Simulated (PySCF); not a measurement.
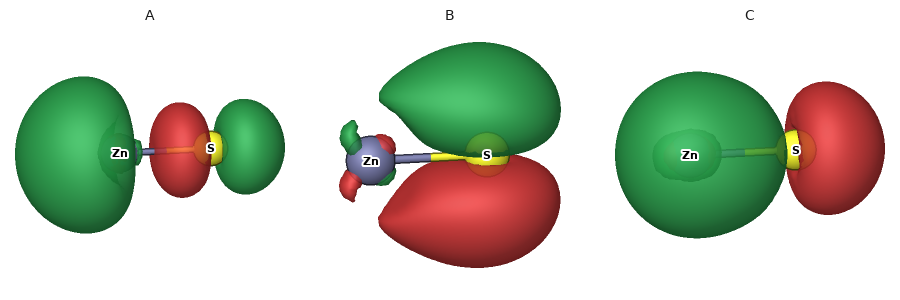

Figure 1: ZnS. Three frontier orbitals, each drawn at the value that holds 80 % of its norm (green and red are the two phases), in no order; of a degenerate pair one member is drawn.

Method: PBE0/def2-TZVPP, non-relativistic Hamiltonian with scalar-relativistic core potentials where named, at a bond length of 2.061 Å in PySCF.

Question: Name the orbitals and rank them from lowest to highest energy.

Answer: Orbital C: σ, occupied, −8.80 eV; shared between the atoms (Zn 50 %, S 50 %).
Orbital B: π, occupied, −6.46 eV; mainly on S (90 %).
Orbital A: σ, empty, −4.14 eV; mainly on Zn (70 %).
